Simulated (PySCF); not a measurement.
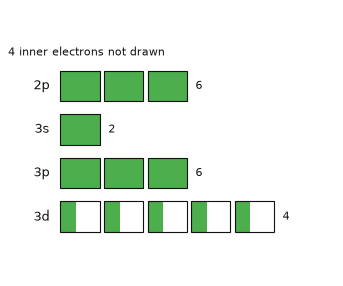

Fig. 1: The outer shells of the nominal configuration: a box for each of the 2l + 1 orbitals, shaded by the share of the shell that is filled, with the electron count at the right.

**Atomic calculation, with input and output: Ti**

System: Ti, configuration 1s2 2s2 2p6 3s2 3p6 3d4, multiplicity 5.
Method: unrestricted PBE0, x2c-QZVPPall, spin-free X2C-1e, Gaussian nucleus (PySCF).

Log (extracts):
```
damping factor = 0
level_shift factor = 0
DIIS = <class 'pyscf.scf.diis.CDIIS'>
diis_start_cycle = 1
diis_space = 10
diis_damp = 0
SCF conv_tol = 1e-09
SCF conv_tol_grad = None
number electrons alpha = 13  beta = 9
XC functionals = PBE0
    C. Adamo and V. Barone.,  J. Chem. Phys. 110, 6158 (1999)
    M. Ernzerhof and G. E. Scuseria.,  J. Chem. Phys. 110, 5029 (1999)
cycle= 1 E= -853.427086191654  delta_E= -0.00862  |g|= 0.0219  |ddm|= 0.146
cycle= 2 E= -853.426579560835  delta_E= 0.000507  |g|= 0.0451  |ddm|= 0.0614
cycle= 3 E= -853.427401641354  delta_E= -0.000822  |g|= 0.00543  |ddm|= 0.0349
cycle= 4 E= -853.427420086762  delta_E= -1.84e-05  |g|= 0.00111  |ddm|= 0.0054
cycle= 5 E= -853.427423999395  delta_E= -3.91e-06  |g|= 0.000485  |ddm|= 0.00439
cycle= 6 E= -853.427426981807  delta_E= -2.98e-06  |g|= 0.000712  |ddm|= 0.00686
cycle= 7 E= -853.427423646596  delta_E= 3.34e-06  |g|= 9.27e-05  |ddm|= 0.00462
cycle= 8 E= -853.427423667786  delta_E= -2.12e-08  |g|= 2.46e-05  |ddm|= 0.000415
cycle= 9 E= -853.427423668683  delta_E= -8.97e-10  |g|= 2.88e-06  |ddm|= 0.000156
converged SCF energy = -853.427423668683  <S^2> = 6.0003664  2S+1 = 5.0001465
```

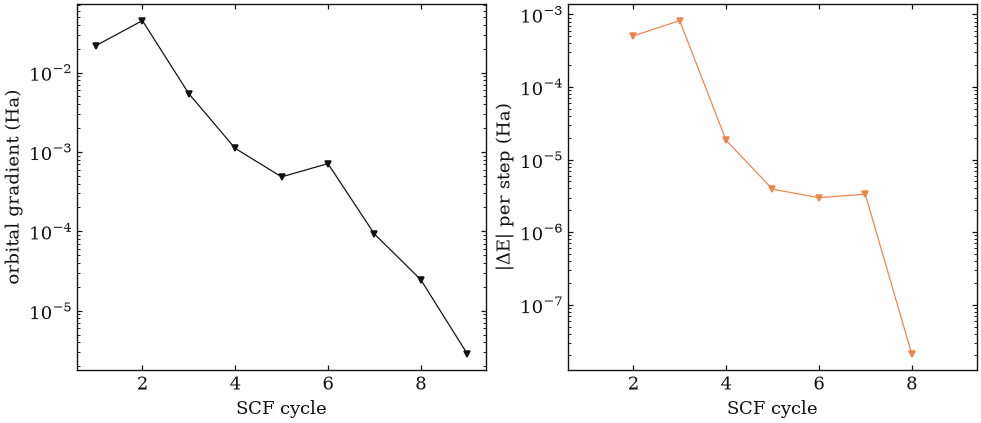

Fig. 2: Convergence: orbital gradient and change of the energy from step to step (the smallest changes aren't drawn) against the SCF cycle. The residual comes down, with one marked jump up, by a factor of about 2, at step 2. It goes from 0.022 to 2.9×10⁻⁶ in 9 steps.

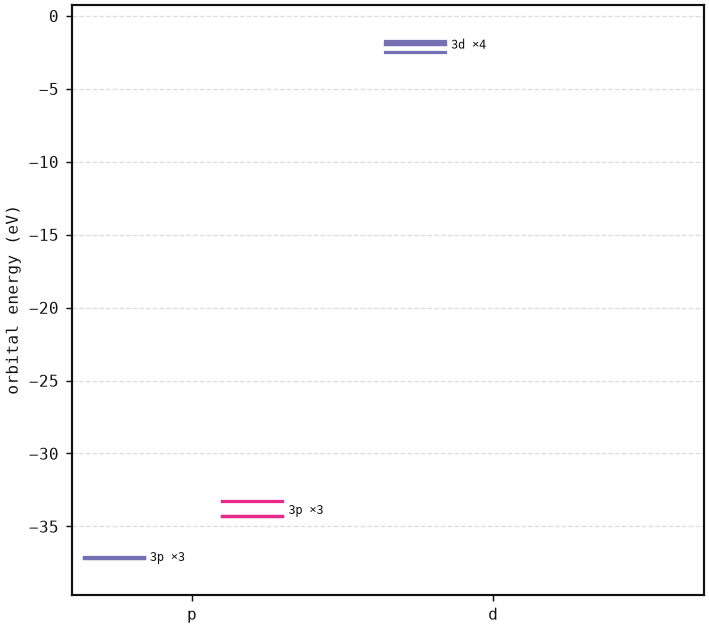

Fig. 3: Orbital energies of the mean field, from the top down to −37.2 eV, by angular momentum, α spin at the left of each column and β at the right; ×n counts the orbitals under one label. Empty levels that the record names by l alone aren't drawn. The highest filled orbital is 3d α at −1.71 eV, the lowest empty one s α at −2.56 eV.

Input:
```python
from pyscf import gto, scf, dft, mp, cc
import basis_set_exchange as bse
mol = gto.M(atom="Ti 0 0 0", charge=0, spin=4, symmetry="D2h",
            basis=gto.basis.parse(bse.get_basis("x2c-QZVPPall", elements=["Ti"], fmt="nwchem")),
            nucmod="G")
mf = dft.UKS(mol, xc="PBE0").sfx2c1e()
mf.irrep_nelec = {'Ag': (4, 3), 'B1g': (1, 0), 'B2g': (1, 0), 'B3g': (1, 0), 'B1u': (2, 2), 'B2u': (2, 2), 'B3u': (2, 2)}
mf.kernel()
```

The script is an equivalent of what the driver set up; the driver started from orbitals of its own, so the log can be shorter than this script's would be, and it computed the properties (radii, ⟨L²⟩, response) afterwards. It held the occupations shell by shell, which the script's counts by irreducible representation don't always enforce.

Key numbers:

```
      quantity                      value
       outcome                  converged
  total energy        −853.427424 hartree
          ⟨S²⟩                      6.000
          ⟨L²⟩                       6.02
SCF iterations                          9
      hardware  1 CPU thread, shared host
      CPU time    3.9 s (integrals apart)
```

Notes:

The driver held the occupations shell by shell, and empty s levels lie below the filled 3d. The script shown fixes the counts by irreducible representation only, so by itself it can fall to another configuration. This is not the ground configuration of the species.
